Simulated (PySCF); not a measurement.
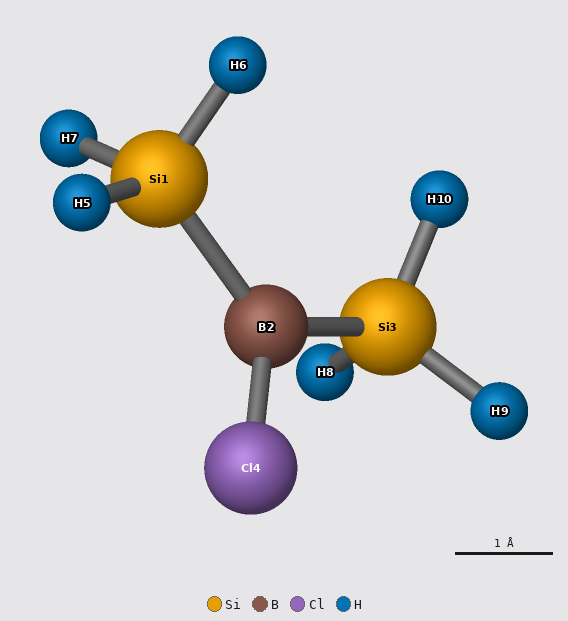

**Figure 1.** The starting structure (ball-and-stick view, seen at a tilt; atoms are numbered from 1 in the order of the input). Bond lengths as drawn: B–Cl 1.72 Å, B–Si 1.99 Å and H–Si 1.47 Å.

## Geometry relaxation of BSi2H6Cl

System: BSi2H6Cl, SMILES [SiH3]B([SiH3])Cl.
Method: PBE0-D3(BJ)/def2-SVP geometry optimisation, gas phase (PySCF 2.14.0).

### The input
```
{"job": {"xc": "PBE0", "basis": "def2-SVP", "d3": "d3bj", "grid": 2, "kind": "geom"}, "charge": 0, "multiplicity": 1}
Si    -1.302623    -0.895666    -0.823300
B      0.514112    -0.179853    -0.461691
Si     1.025492     0.968653     1.078062
Cl     1.755440    -0.557652    -1.590932
H     -1.396849    -1.768943    -2.000198
H     -1.816495    -1.684707     0.305527
H     -2.283491     0.178525    -1.036839
H      0.926289     2.395707     0.735041
H      2.406423     0.764967     1.536055
H      0.171702     0.778970     2.258274
```

The first line tells a small driver script what to run in PySCF; the rest is the geometry in Å.

Run as:
```bash
OMP_NUM_THREADS=1 python <driver script> task.json out
```

### Log
```
step   0  E = -1066.86036420  max force = 0.013352
step   1  E = -1066.86471984  max force = 0.002879
step   2  E = -1066.86481955  max force = 0.000959
step   3  E = -1066.86484661  max force = 0.000211
step   4  E = -1066.86485164  max force = 0.000260
optimisation converged
```

### Trajectory as extended XYZ (Å, eV, eV/Å), 5 frames, from step=0 to step=4
```
10
Properties=species:S:1:pos:R:3:forces:R:3 step=0 energy=-29030.74920
Si   -1.3026   -0.8957   -0.8233   -0.3399  -0.1759  -0.0675
B     0.5141   -0.1799   -0.4617   -0.1697   0.0620   0.1363
Si    1.0255    0.9687    1.0781    0.0291   0.1151   0.3838
Cl    1.7554   -0.5576   -1.5909    0.6866  -0.1844  -0.6055
H    -1.3968   -1.7689   -2.0002    0.1429  -0.2932  -0.4776
H    -1.8165   -1.6847    0.3055   -0.0869  -0.2430   0.5413
H    -2.2835    0.1785   -1.0368   -0.2743   0.5409  -0.0185
H     0.9263    2.3957    0.7350   -0.1112   0.5014  -0.3049
H     2.4064    0.7650    1.5361    0.5444  -0.1926   0.0321
H     0.1717    0.7790    2.2583   -0.4210  -0.1304   0.3805
10
Properties=species:S:1:pos:R:3:forces:R:3 step=1 energy=-29030.86772
Si   -1.3398   -0.9218   -0.8519    0.0694   0.0438   0.0358
B     0.5261   -0.2058   -0.4998    0.1062  -0.0543  -0.0998
Si    1.0095    0.9588    1.0926   -0.0119  -0.0234  -0.0932
Cl    1.8055   -0.5618   -1.6596   -0.1480   0.0606   0.1433
H    -1.3977   -1.7947   -2.0652   -0.0437   0.0082   0.0196
H    -1.8052   -1.6940    0.3478   -0.0001   0.0105  -0.0466
H    -2.2741    0.2410   -1.0265    0.0188  -0.0448  -0.0015
H     0.8722    2.3883    0.6492    0.0175  -0.0445   0.0330
H     2.4233    0.7201    1.5235   -0.0323   0.0319   0.0234
H     0.0858    0.7440    2.2515    0.0242   0.0120  -0.0139
10
Properties=species:S:1:pos:R:3:forces:R:3 step=2 energy=-29030.87044
Si   -1.3336   -0.9208   -0.8499    0.0359   0.0119   0.0145
B     0.5320   -0.2105   -0.5026    0.0426  -0.0276  -0.0493
Si    1.0078    0.9548    1.0869   -0.0096  -0.0183  -0.0299
Cl    1.8074   -0.5584   -1.6594   -0.0468   0.0237   0.0475
H    -1.4117   -1.7904   -2.0631   -0.0201  -0.0018  -0.0021
H    -1.7995   -1.6942    0.3458   -0.0046  -0.0078  -0.0033
H    -2.2654    0.2418   -1.0172   -0.0034   0.0017  -0.0019
H     0.8714    2.3821    0.6465    0.0063   0.0043   0.0032
H     2.4169    0.7272    1.5334    0.0004   0.0107   0.0145
H     0.0805    0.7423    2.2414   -0.0008   0.0032   0.0069
10
Properties=species:S:1:pos:R:3:forces:R:3 step=3 energy=-29030.87117
Si   -1.3273   -0.9200   -0.8470   -0.0001  -0.0109  -0.0035
B     0.5410   -0.2167   -0.5084   -0.0075  -0.0014  -0.0019
Si    1.0044    0.9506    1.0820    0.0019   0.0006   0.0090
Cl    1.8141   -0.5563   -1.6639    0.0086   0.0011  -0.0053
H    -1.4275   -1.7846   -2.0624   -0.0041   0.0001  -0.0039
H    -1.7910   -1.6966    0.3474    0.0018  -0.0044   0.0046
H    -2.2555    0.2471   -1.0030   -0.0004   0.0093   0.0028
H     0.8690    2.3775    0.6405    0.0006   0.0069  -0.0061
H     2.4095    0.7331    1.5459    0.0037  -0.0006   0.0035
H     0.0691    0.7398    2.2307   -0.0045  -0.0007   0.0007
10
Properties=species:S:1:pos:R:3:forces:R:3 step=4 energy=-29030.87131
Si   -1.3253   -0.9206   -0.8462   -0.0050  -0.0092  -0.0044
B     0.5441   -0.2189   -0.5106   -0.0134   0.0033   0.0074
Si    1.0028    0.9496    1.0808    0.0028   0.0050   0.0083
Cl    1.8175   -0.5554   -1.6659    0.0131  -0.0022  -0.0100
H    -1.4343   -1.7809   -2.0642    0.0001   0.0022  -0.0016
H    -1.7856   -1.7003    0.3477    0.0032  -0.0021   0.0021
H    -2.2514    0.2496   -0.9940    0.0011   0.0045   0.0038
H     0.8694    2.3762    0.6363    0.0004   0.0015  -0.0041
H     2.4060    0.7340    1.5521    0.0004  -0.0027  -0.0001
H     0.0624    0.7406    2.2257   -0.0029  -0.0003  -0.0014
```

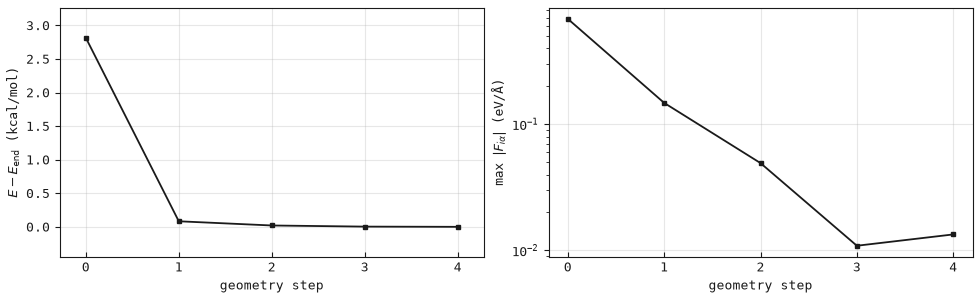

**Figure 2.** Progress of the relaxation, step by step (steps are counted from 0).

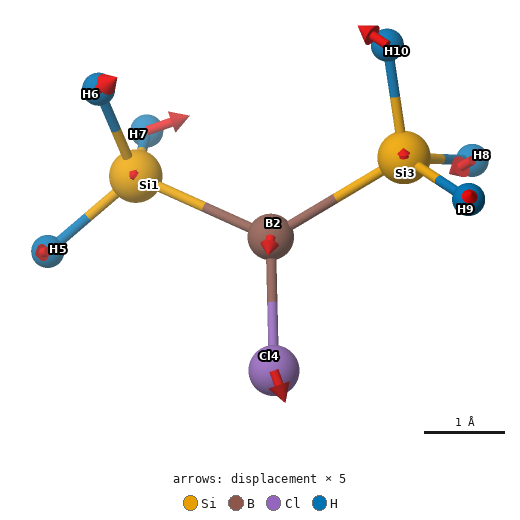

**Figure 3.** The starting structure with the displacements as red arrows, magnified 5 times (ball-and-stick view, seen at a tilt). The two geometries are laid on each other by the best rigid fit. The largest move after the best rigid fit is that of H7, 0.12 Å. Largest moves by element: H 0.12 Å, Cl 0.09 Å, B 0.05 Å, Si 0.03 Å. Distances before and after: B2–Si3 1.988 → 2.027 Å, Si1–B2 1.986 → 2.025 Å, B2–Cl4 1.720 → 1.752 Å, Si1–H5 1.469 → 1.495 Å. Among the angles that change: B2–Si3–H8 111.3° → 107.2°, B2–Si1–H7 111.9° → 108.4°, H5–Si1–H6 105.9° → 109.1°. After 4 geometry steps the energy has fallen by 2.82 kcal/mol. Largest force component: 0.69 eV/Å at the start, 0.013 eV/Å at the end. (Atoms are counted from 1 in the order of the input.)

### Summary

| quantity | value |
| --- | --- |
| outcome | converged |
| total energy | −1066.864852 hartree |
| dipole moment | 0.07 D |
| point group | C1 |
| hardware | 1 CPU thread, shared host |
| wall time | 27 s |
| peak memory | 0.5 GiB |

Hardware: one thread of Arm Neoverse V2. The machine was shared with other jobs.
